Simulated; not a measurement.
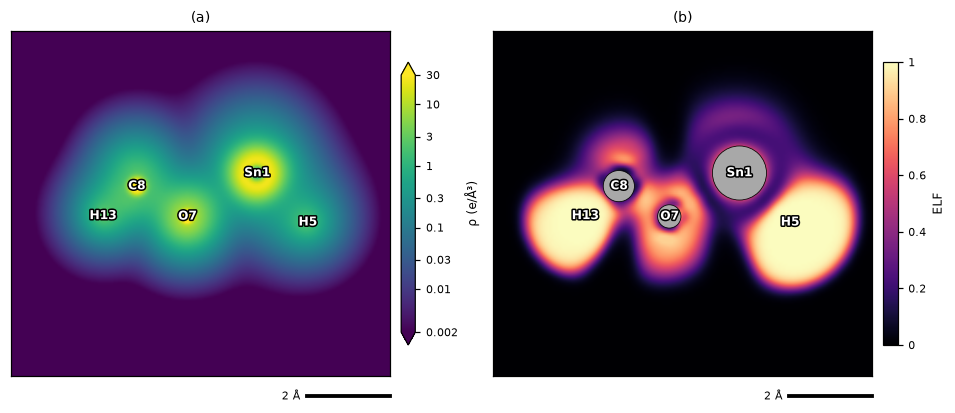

CH6OSn···NH3. (a) electron density; (b) ELF on the plane of atoms Sn1, O7 and C8. Grey discs cover the atomic cores in the ELF map.

Core potentials replace the inner electrons of Sn.

All numbers below come from RKS r2SCAN-D4/def2-mTZVP.

The calculation's input:

```
crystal:
  periodic: [false, false, false]
  atoms:
    - { symbol: Sn, position_ang: [-1.310087, 0.393358, -0.760246] }
    - { symbol: "N", position_ang: [0.01597, -2.093544, 1.150992] }
    - { symbol: H, position_ang: [-0.627343, -0.791496, -1.793214] }
    - { symbol: H, position_ang: [-1.750178, 1.785162, -1.664096] }
    - { symbol: H, position_ang: [-2.582301, -0.170646, 0.221068] }
    - { symbol: H, position_ang: [0.185713, -1.107723, 1.343563] }
    - { symbol: O, position_ang: [0.115364, 1.014034, 0.546132] }
    - { symbol: C, position_ang: [1.388032, 1.31129, -0.010837] }
    - { symbol: H, position_ang: [0.308612, -2.275742, 0.196558] }
    - { symbol: H, position_ang: [-0.984374, -2.257198, 1.205315] }
    - { symbol: H, position_ang: [1.855631, 0.433825, -0.484267] }
    - { symbol: H, position_ang: [1.344551, 2.120094, -0.755112] }
    - { symbol: H, position_ang: [2.040309, 1.638587, 0.804144] }
basis:
  gaussian: { orbitals: def2-mTZVP }
hamiltonian:
  xc: r2scan
  dispersion: d4
relax:
  f_tol: 0.03
  max_steps: 50
output:
  orbitals: {}
```

Launched as:

```sh
dft run input.yaml --threads 4 --pin off --max-ram 5120MiB --backend cpu --events-out ev --progress --plain --runs-dir out
```

The fields are those of the run's last geometry, not of the input's.

### Interpret the plot.

- Atoms in the plane: Sn, H, O and C.
- C–O (1.42 Å): ρ at the midpoint is about 1.9 e/Å³, with its minimum of 1.7 e/Å³ about 0.5 Å from C; the ELF peaks at about 0.90 between the atoms: a polar covalent bond.
- Sn–O (1.99 Å): the density is about 0.75 e/Å³ at the midpoint; the ELF peaks at about 0.85 in the valence shell of O, 0.6 Å from its nucleus, and drops to about 0.15 between the two atoms.
- C–H (1.09 Å): the density is about 2 e/Å³ at the midpoint; the ELF climbs to about 1 towards the hydrogen, as it does in any bond to H; a covalent bond by its length.
- Sn–H (1.70 Å): ρ is about 1.2 e/Å³ halfway; the ELF climbs to about 1 towards the hydrogen.
- The ELF also peaks beside O7, away from the bonds: lone-pair regions.

The r2SCAN-D4/def2-mTZVP relaxation behind this (13 atoms in its input) needed 49 s (wall time) on 4 threads of Arm Neoverse N1, with a peak memory of 0.2 GiB. The host was shared, so the time is rough. The program was a development build.
